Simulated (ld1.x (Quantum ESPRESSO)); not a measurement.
**Bi: generating and testing an ultrasoft potential**

Aim: build the potential from the settings below, then test how well it stands in for the atom: other configurations, scattering, ghost states and the plane-wave cutoff that it needs.

Method: ld1.x (Quantum ESPRESSO) 7.5, PBE, scalar-relativistic.

## 1. Starting point

Typed settings, in words:

```
element                 : bismuth (Bi, Z = 83)
type                    : ultrasoft
frozen core             : [Xe] 4f14 5d10
valence charge          : 5
reference configuration : 6s2 6p3
partial waves           : 6s (bound): rcut 1.60, rcutus 1.90 bohr; 6s channel at 4.05 Ry: rcut 1.60, rcutus 1.90 bohr; 6p (bound): rcut 1.75, rcutus 2.10 bohr; 6p channel at 1.7 Ry: rcut 1.75, rcutus 2.10 bohr; 6d channel at -0.15 Ry: rcut 1.80, rcutus 2.05 bohr
local potential         : all-electron potential smoothed inside 1.60 bohr (lloc = -1)
core correction         : a·sin(br)/r model core inside 1.75 bohr
augmentation charge     : built from norm-conserving waves at rcut, not smoothed further
```

An earlier all-electron run gives the scale for the radii.

All-electron outer shells of the reference configuration (PBE, scalar-relativistic, ld1.x):

| shell | level (eV) | outermost node (bohr) | outermost maximum (bohr) |
| --- | --- | --- | --- |
| 5p | -95.86 | 0.48 | 0.86 |
| 5d | -27.08 | 0.51 | 1.03 |
| 6s | -14.48 | 0.98 | 1.88 |
| 6p | -4.57 | 1.14 | 2.44 |

## 2. The generation run

Contents of Bi.in:

```
 &input
   title='Bi', zed=83., rel=1, dft='PBE', iswitch=3,
   config='[Xe] 4f14 5d10 6s2 6p3 6d-2',
   nld=3, rlderiv=2.30, eminld=-3.0, emaxld=5.0, deld=0.02
 /
 &inputp
   pseudotype=3, tm=.true., lloc=-1, rcloc=1.60,
   nlcc=.true., rcore=1.75,
   file_pseudopw='Bi.UPF', file_wfcaegen='ae.wfc', file_wfcncgen='nc.wfc', file_beta='beta', file_chi='chi', file_wfcusgen='us.wfc'
 /
5
6S  1  0   2.00   0.00  1.60  1.90  0.0
6S  1  0   0.00   4.05  1.60  1.90  0.0
6P  2  1   3.00   0.00  1.75  2.10  0.0
6P  2  1   0.00   1.70  1.75  2.10  0.0
6D  3  2  -2.00  -0.15  1.80  2.05  0.0
 &test
   configts(1)='6s2 6p3'
 /
```

Launch:

```bash
ld1.x < Bi.in > Bi.out
```

The output, Bi.out (without the banner and most projector matrices):

```text
     Program LD1 v.7.5

     !!!!!!!!!!!!!!!!!!! WARNING !!!!!!!!!!!!!!!!!!!!!!!
     Message from routine ld1_readin:
     US requires at least two energies per channel 6D
     !!!!!!!!!!!!!!!!!!!!!!!!!!!!!!!!!!!!!!!!!!!!!!!!!!!
     --------------------------- All-electron run ----------------------------

     Bi
     scalar relativistic calculation

     atomic number is 83.00
     dft =PBE   lsd =0 sic =0 latt =0  beta=0.20 tr2=1.0E-14
     Exchange-correlation= PBE
                           (   1   4   3   4   0   0   0)
     mesh =1283 r(mesh) = 100.09897 a.u. xmin = -7.00 dx = 0.01250
     1 Ry =  13.60569312 eV, c = 137.03599908

     n l     nl                  e(Ry)          e(Ha)          e(eV)
     1 0     1S 1( 2.00)     -6665.5073     -3332.7537    -90688.8472
     2 0     2S 1( 2.00)     -1197.5885      -598.7943    -16294.0217
     2 1     2P 1( 6.00)     -1024.1629      -512.0815    -13934.4465
     3 0     3S 1( 2.00)      -289.0843      -144.5421     -3933.1922
     3 1     3P 1( 6.00)      -239.5522      -119.7761     -3259.2741
     4 0     4S 1( 2.00)       -66.3549       -33.1775      -902.8047
     4 1     4P 1( 6.00)       -50.1307       -25.0653      -682.0624
     3 2     3D 1(10.00)      -189.8837       -94.9419     -2583.5000
     5 0     5S 1( 2.00)       -11.5973        -5.7987      -157.7897
     5 1     5P 1( 6.00)        -7.0454        -3.5227       -95.8579
     4 2     4D 1(10.00)       -31.6089       -15.8044      -430.0605
     4 3     4F 1(14.00)       -11.2154        -5.6077      -152.5933
     5 2     5D 1(10.00)        -1.9905        -0.9953       -27.0822
     6 0     6S 1( 2.00)        -1.0640        -0.5320       -14.4766
     6 1     6P 1( 3.00)        -0.3359        -0.1680        -4.5707

     final scf error:  3.7E-15 reached in  29 iterations

     Etot =  -43061.551493 Ry,  -21530.775746 Ha, -585882.255012 eV

     Ekin =   48864.622193 Ry,   24432.311096 Ha,  664837.054127 eV
     Encl = -107661.855134 Ry,  -53830.927567 Ha,-1464814.162009 eV
     Eh   =   16524.784288 Ry,    8262.392144 Ha,  224831.143949 eV
     Exc  =    -789.102840 Ry,    -394.551420 Ha,  -10736.291080 eV

     normalization and overlap integrals

     s(1S/1S) =  1.000000  <r> =   0.0158  <r2> =    0.0003  r(max) =   0.0096
     s(2S/2S) =  1.000000  <r> =   0.0665  <r2> =    0.0052  r(max) =   0.0561
     s(2P/2P) =  1.000000  <r> =   0.0605  <r2> =    0.0045  r(max) =   0.0471
     s(3S/3S) =  1.000000  <r> =   0.1716  <r2> =    0.0337  r(max) =   0.1582
     s(3P/3P) =  1.000000  <r> =   0.1737  <r2> =    0.0350  r(max) =   0.1582
     s(4S/4S) =  1.000000  <r> =   0.3770  <r2> =    0.1603  r(max) =   0.3565
     s(4P/4P) =  1.000000  <r> =   0.4026  <r2> =    0.1841  r(max) =   0.3748
     s(3D/3D) =  1.000000  <r> =   0.1575  <r2> =    0.0290  r(max) =   0.1295
     s(5S/5S) =  1.000000  <r> =   0.8309  <r2> =    0.7730  r(max) =   0.7739
     s(5P/5P) =  1.000000  <r> =   0.9481  <r2> =    1.0130  r(max) =   0.8553
     s(4D/4D) =  1.000000  <r> =   0.4225  <r2> =    0.2059  r(max) =   0.3795
     s(4F/4F) =  1.000000  <r> =   0.4410  <r2> =    0.2322  r(max) =   0.3434
     s(5D/5D) =  1.000000  <r> =   1.2346  <r2> =    1.7660  r(max) =   1.0316
     s(6S/6S) =  1.000000  <r> =   2.1725  <r2> =    5.3476  r(max) =   1.8798
     s(6P/6P) =  1.000000  <r> =   3.0603  <r2> =   10.8777  r(max) =   2.4441

     ------------------------ End of All-electron run ------------------------

     --------------------- Generating US pseudopotential ---------------------

      Generating local potential from pseudized AE potential:
      Matching radius rcloc =   1.6000

      Local pseudo, rcloc= 1.618 Estimated cut-off energy=     9.64 Ry

      Computing core charge for nlcc:

       r > 1.77 : true rho core
       r < 1.77 : rho core = a sin(br)/r    a=   4.81  b=   1.52

      Integrated core pseudo-charge :   7.31

      Wfc   6S  rcut= 1.618  Using Troullier-Martins method
      Wfc-us  6S rcutus= 1.880  Estimated cut-off energy=    12.60 Ry

      Wfc   6S  rcut= 1.618  Using Troullier-Martins method
      Wfc-us  6S rcutus= 1.880  Estimated cut-off energy=    21.71 Ry

      Wfc   6P  rcut= 1.744  Using Troullier-Martins method
      Wfc-us  6P rcutus= 2.077  Estimated cut-off energy=    16.63 Ry

      Wfc   6P  rcut= 1.744  Using Troullier-Martins method
      Wfc-us  6P rcutus= 2.077  Estimated cut-off energy=    19.55 Ry

      Wfc   6D  rcut= 1.788  Using Troullier-Martins method
      Wfc-us  6D rcutus= 2.026  Estimated cut-off energy=    50.93 Ry

     ------------------- End of pseudopotential generation -------------------

     [... the all-electron block is printed once more ...]


     Computing logarithmic derivative in   2.31042
     Computing logarithmic derivative in   2.31042
     Computing the partial wave expansion
     R is outside the sphere for l=    0 j= 0.00
     R is outside the sphere for l=    0 j= 0.00
     R is outside the sphere for l=    1 j= 0.00
     R is outside the sphere for l=    1 j= 0.00
     R is outside the sphere for l=    2 j= 0.00

     ---------------------- Testing the pseudopotential ----------------------

     Bi
     scalar relativistic calculation

     atomic number is 83.00   valence charge is  5.00
     dft =PBE   lsd =0 sic =0 latt =0  beta=0.20 tr2=1.0E-14
     mesh =1283 r(mesh) = 100.09897 xmin = -7.00 dx = 0.01250

     n l     nl             e AE (Ry)        e PS (Ry)    De AE-PS (Ry)
     1 0     6S   1( 2.00)       -1.06401       -1.06402        0.00001
     2 1     6P   1( 3.00)       -0.33594       -0.33594        0.00000

     eps = 2.9E-15  iter =  3

     Etot =  -43061.551493 Ry,  -21530.775746 Ha, -585882.255012 eV
     Etotps =   -18.585820 Ry,      -9.292910 Ha,    -252.872959 eV

     Ekin =       3.031960 Ry,       1.515980 Ha,      41.251922 eV
     Encl =     -23.327058 Ry,     -11.663529 Ha,    -317.380793 eV
     Ehrt =       8.380243 Ry,       4.190121 Ha,     114.019011 eV
     Ecxc =     -10.956373 Ry,      -5.478187 Ha,    -149.069053 eV
     (Ecc =      -7.518617 Ry,      -3.759308 Ha,    -102.295993 eV)
     Epseu=       4.285409 Ry,       2.142704 Ha,      58.305955 eV

     ---------------------- End of pseudopotential test ----------------------
```

Wall time 1.8 s (1 thread of Neoverse-V1, shared host). (Generation and the later configuration tests together.)

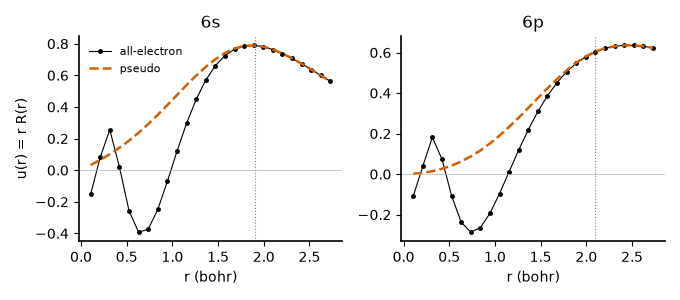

Bound waves of the atom and their pseudo partners (6s, 6p), with the matching radii dotted. The curves join 26 sampled radii, too few to resolve the innermost nodes.

## 3. Transferability test

Contents of Bi.test.in:

```
 &input
   title='Bi', zed=83., rel=1, dft='PBE', iswitch=2,
   config='[Xe] 4f14 5d10 6s2 6p3 6d-2'
 /
 &test
   file_pseudo='Bi.UPF', nconf=8,
   configts(1)='6s2 6p3',
   configts(2)='6s2 6p2',
   configts(3)='6s2 6p1',
   configts(4)='6s2 6p0',
   configts(5)='6s1 6p3',
   configts(6)='6s2 6p3.3',
   configts(7)='6s1 6p0',
   configts(8)='6s0 6p5'
 /
```

Launch:

```bash
ld1.x < Bi.test.in > Bi.test.out
```

Bi.test.out, the pseudopotential blocks:

```text
     ---------------------- Testing the pseudopotential ----------------------

     Bi
     scalar relativistic calculation

     atomic number is 83.00   valence charge is  5.00
     dft =PBE   lsd =0 sic =0 latt =0  beta=0.20 tr2=1.0E-14
     mesh =1283 r(mesh) = 100.09897 xmin = -7.00 dx = 0.01250

     n l     nl             e AE (Ry)        e PS (Ry)    De AE-PS (Ry)
     1 0     6S   1( 2.00)       -1.06401       -1.06402        0.00001
     2 1     6P   1( 3.00)       -0.33594       -0.33594        0.00000

     eps = 2.9E-15  iter =  3

     Etot =  -43061.551493 Ry,  -21530.775746 Ha, -585882.255013 eV
     Etotps =   -18.585820 Ry,      -9.292910 Ha,    -252.872959 eV

     Ekin =       3.031960 Ry,       1.515980 Ha,      41.251922 eV
     Encl =     -23.327058 Ry,     -11.663529 Ha,    -317.380793 eV
     Ehrt =       8.380243 Ry,       4.190121 Ha,     114.019011 eV
     Ecxc =     -10.956373 Ry,      -5.478187 Ha,    -149.069053 eV
     (Ecc =      -7.518617 Ry,      -3.759308 Ha,    -102.295993 eV)
     Epseu=       4.285409 Ry,       2.142704 Ha,      58.305955 eV

     ---------------------- End of pseudopotential test ----------------------

     ---------------------- Testing the pseudopotential ----------------------

     Bi
     [...]
     n l     nl             e AE (Ry)        e PS (Ry)    De AE-PS (Ry)
     1 0     6S   1( 2.00)       -1.62502       -1.62951        0.00448
     2 1     6P   1( 2.00)       -0.84073       -0.84297        0.00223

     eps = 6.9E-17  iter =  7

     Etot =  -43060.969920 Ry,  -21530.484960 Ha, -585874.342311 eV
     Etotps =   -18.003112 Ry,      -9.001556 Ha,    -244.944813 eV
     dEtot_ae =       0.581573 Ry
     dEtot_ps =       0.582708 Ry,   Delta E=      -0.001135 Ry

     [...]
     ---------------------- End of pseudopotential test ----------------------

     ---------------------- Testing the pseudopotential ----------------------

     Bi
     [...]
     n l     nl             e AE (Ry)        e PS (Ry)    De AE-PS (Ry)
     1 0     6S   1( 2.00)       -2.25679       -2.27108        0.01429  !
     2 1     6P   1( 1.00)       -1.41074       -1.41916        0.00841  !

     eps = 4.2E-16  iter =  7

     Etot =  -43059.849300 Ry,  -21529.924650 Ha, -585859.095501 eV
     Etotps =   -16.877033 Ry,      -8.438516 Ha,    -229.623728 eV
     dEtot_ae =       1.702193 Ry
     dEtot_ps =       1.708787 Ry,   Delta E=      -0.006594 Ry

     [...]
     ---------------------- End of pseudopotential test ----------------------

     ---------------------- Testing the pseudopotential ----------------------

     Bi
     [...]
     n l     nl             e AE (Ry)        e PS (Ry)    De AE-PS (Ry)
     1 0     6S   1( 2.00)       -2.93979       -2.97069        0.03089  !
     2 1     6P   1( 0.00)       -2.02934       -2.04941        0.02007  !

     eps = 4.0E-18  iter =  7

     Etot =  -43058.133641 Ry,  -21529.066820 Ha, -585835.752762 eV
     Etotps =   -15.146805 Ry,      -7.573403 Ha,    -206.082786 eV
     dEtot_ae =       3.417852 Ry
     dEtot_ps =       3.439014 Ry,   Delta E=      -0.021162 Ry

     [...]
     ---------------------- End of pseudopotential test ----------------------

     ---------------------- Testing the pseudopotential ----------------------

     Bi
     [...]
     n l     nl             e AE (Ry)        e PS (Ry)    De AE-PS (Ry)
     1 0     6S   1( 1.00)       -1.70451       -1.71627        0.01176  !
     2 1     6P   1( 3.00)       -0.89849       -0.90362        0.00513  !

     eps = 6.0E-15  iter = 14

     Etot =  -43060.174780 Ry,  -21530.087390 Ha, -585863.523873 eV
     Etotps =   -17.203369 Ry,      -8.601684 Ha,    -234.063753 eV
     dEtot_ae =       1.376713 Ry
     dEtot_ps =       1.382451 Ry,   Delta E=      -0.005738 Ry

     [...]
     ---------------------- End of pseudopotential test ----------------------

     ---------------------- Testing the pseudopotential ----------------------

     Bi
     [...]
     n l     nl             e AE (Ry)        e PS (Ry)    De AE-PS (Ry)
     1 0     6S   1( 2.00)       -0.91510       -0.91453       -0.00057
     2 1     6P   1( 3.30)       -0.20185       -0.20167       -0.00018

     eps = 3.5E-15  iter = 13

     Etot =  -43061.631878 Ry,  -21530.815939 Ha, -585883.348711 eV
     Etotps =   -18.666213 Ry,      -9.333106 Ha,    -253.966763 eV
     dEtot_ae =      -0.080385 Ry
     dEtot_ps =      -0.080393 Ry,   Delta E=       0.000008 Ry

     [...]
     ---------------------- End of pseudopotential test ----------------------

     ---------------------- Testing the pseudopotential ----------------------

     Bi
     [...]
     n l     nl             e AE (Ry)        e PS (Ry)    De AE-PS (Ry)
     1 0     6S   1( 1.00)       -3.74284       -3.80766        0.06482  !
     2 1     6P   1( 0.00)       -2.75312       -2.79743        0.04431  !

     eps = 5.2E-15  iter =  5

     Etot =  -43054.796417 Ry,  -21527.398209 Ha, -585790.347524 eV
     Etotps =   -11.761055 Ry,      -5.880528 Ha,    -160.017312 eV
     dEtot_ae =       6.755076 Ry
     dEtot_ps =       6.824764 Ry,   Delta E=      -0.069688 Ry

     [...]
     ---------------------- End of pseudopotential test ----------------------

     ---------------------- Testing the pseudopotential ----------------------

     Bi
     [...]
     n l     nl             e AE (Ry)        e PS (Ry)    De AE-PS (Ry)
     1 0     6S   1( 0.00)       -1.20873       -1.22050        0.01178  !
     2 1     6P   1( 5.00)       -0.43113       -0.43419        0.00306

     eps = 2.4E-15  iter =  9

     Etot =  -43060.044661 Ry,  -21530.022330 Ha, -585861.753514 eV
     Etotps =   -17.069865 Ry,      -8.534932 Ha,    -232.247338 eV
     dEtot_ae =       1.506832 Ry
     dEtot_ps =       1.515955 Ry,   Delta E=      -0.009123 Ry

     [...]
     ---------------------- End of pseudopotential test ----------------------
```

The tests as a table, with energies relative to 6s2 6p3.

```csv
valence configuration,charge,ΔE all-electron (eV),error AE − PS (meV)
6s2 6p2,+1,7.913,-15
6s2 6p1,+2,23.160,-90
6s2 6p0,+3,46.502,-288
6s1 6p3,+1,18.731,-78
6s2 6p3.3,-0.3,-1.094,+0.1
6s1 6p0,+4,91.907,-948
6s0 6p5,0,20.501,-124
```

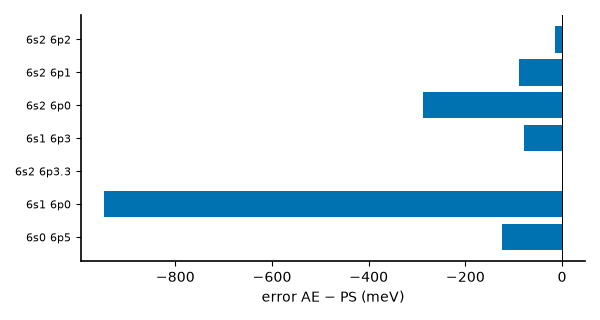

Error of the potential in each test configuration.

## 4. Scattering by logarithmic derivatives

Taken from the files of the generation run. The phase is arctan(r·u′/u) with u = r·R, unwrapped, with energies in Ry. A pole is an energy at which the radial function vanishes at the test radius. The pseudo phase is shifted by a multiple of π to meet the all-electron one at the reference energy. Levels narrower than the energy grid can be missing from the poles. Left out: d, where the overlap operator is not positive , so their phases aren't trusted. The last column is the largest difference on the grid between −1 and +1 Ry.

| channel | radius (bohr) | reference (Ry) | poles AE | poles PS | window around the reference with phases within 0.05 rad (Ry) | largest difference near zero (rad) |
| --- | --- | --- | --- | --- | --- | --- |
| s | 2.31 | -1.06 | 1.08 | 1.07 | the whole range | 0.001 |
| p | 2.31 | -0.34 | 3.31 | -0.61, 3.32 | above -0.6 | 3.138 |

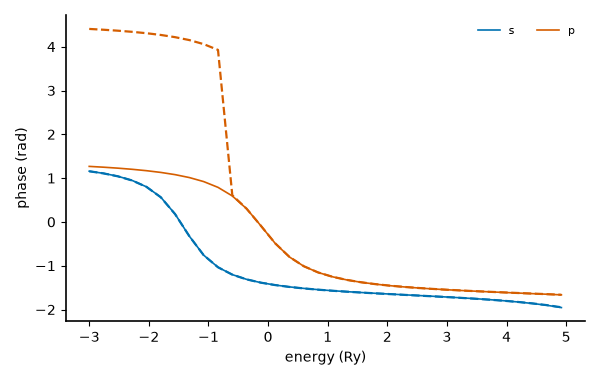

Phases by channel: all-electron solid, pseudo dashed.

## 5. Plane-wave convergence, by spherical Bessel functions

This step uses the generator's waves and projectors in a separate script. Basis: spherical Bessel functions vanishing at 20 bohr, q² up to the cutoff; potential fixed at the reference.

No cutoffs are read. The overlap operator is not positive in d (lowest eigenvalue -1.368), so the test is not defined there. Ghost test: ghost states, bound below the all-electron valence or empty levels of the same l: s at -86.1 eV, p at -6.6 eV (d not tested).

## 6. Summary of results

```
                                                quantity                          value
                                                 cutoffs                 not determined
                                            bound ghosts  s at -86.05 eV, p at -6.59 eV
                            largest test error (AE − PS)          -948 meV, for 6s1 6p0
largest phase difference near zero energy, channels read                      3.138 rad
         lowest eigenvalue of the overlap (Bessel basis)                     -1.368 (d)
```

It has a bound ghost (s, p), a state that the atom doesn't have, and that rules the file out. The overlap operator is not positive definite in d, so a plane-wave run would break down once the basis is large enough. The worst unpolarised test, 6s1 6p0, is off by 948 meV on 91.9 eV; by total energies transferability rates as poor. That test lies far up in energy; among those under 40 eV, nearer to bonding, the largest error is 124 meV. No cutoffs are read. Near zero energy the largest phase difference among the channels read is 3.14 rad, in the p channel. A step near π is an extra or missing state, not a misfit of shape. The pseudo curves have a pole with no partner nearby in the atom's: p at -0.61 Ry. All of this concerns the isolated atom, not yet a solid.
